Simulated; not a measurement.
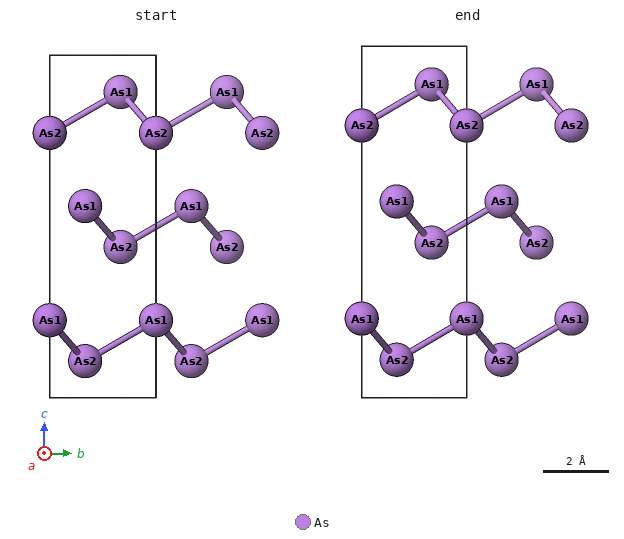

The structure of crystalline As (built on the A7 type) before (left) and after (right) a relaxation, at one scale.

Style: ball-and-stick. Shown: the conventional cell (3 times the calculation's cell), repeated 1 × 2 × 1 with one cell outlined, along the a axis. Lengths and directions refer to the drawn axes.

Case: volume 22.096 Å^3/atom.

Method: DFT HSE06, scalar-relativistic, plane waves, PAW. Settings: plane-wave cutoff 420 eV; k-point mesh 8 × 8 × 8; occupations gaussian; smearing width 0.05 eV; no spin polarisation; cell relaxed at fixed volume; force threshold 0.01 eV/Å; at most 40 steps.

What changed between the two?

Answer. The largest moves relative to the cell, 0.013 Å, are those of As1 and As2. As1 goes along −c. The drawn cell changes at constant volume: a = b 3.800 → 3.751 Å (−1.3 %), c 10.602 → 10.881 Å (+2.6 %). Near-neighbour distances that change, for instance: As1–As2 2.533 → 2.512 Å. The space group stays R-3m (No. 166). Over 2 accepted moves (3 points after the start) the energy falls by 3.5 meV per atom. Largest force component: 0.097 eV/Å at the start, 0.0016 eV/Å at the end. Pressure: −1.34 GPa at the start and −0.06 GPa at the end. The SCF was repeated once at an unchanged geometry on a basis and grid sized afresh for the cell, which shifted the energy by less than 0.05 meV per atom at most. The run took roughly 4 core-minutes on a shared host.
